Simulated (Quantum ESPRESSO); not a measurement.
# Band gap under strain: 1T-MgCl₂ monolayer

Runs of 1T-MgCl₂ monolayer, by LDA in Quantum ESPRESSO; each point is a run of its own.

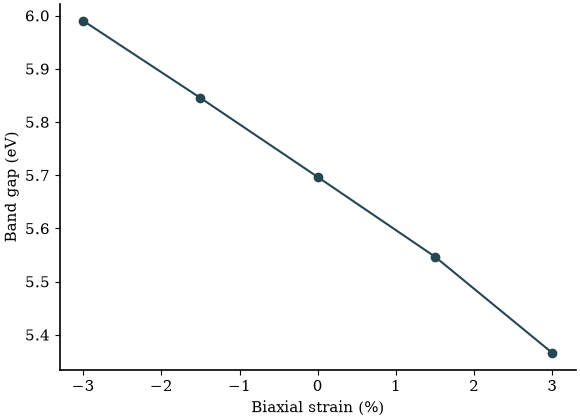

The gap is 5.70 eV in the starting cell, from which the strain counts, 5.99 eV at −3 % and 5.37 eV at +3 %. Among these cells the one at −3 % has the lowest energy, so the starting cell isn't quite the equilibrium of this functional. The gaps are taken between the mesh's k-points, so a finer mesh can make them a little smaller.

Values given without a source come from calculations.

Run time: 1.7 min on 2 MPI ranks of AMD EPYC 9R45 (Zen 5), shared host (Quantum ESPRESSO, whole script of 5 runs, LDA, MgCl2, k-mesh 12×12×1, cutoff 40 Ry).

[This study's Quantum ESPRESSO runs used version 7.5.]
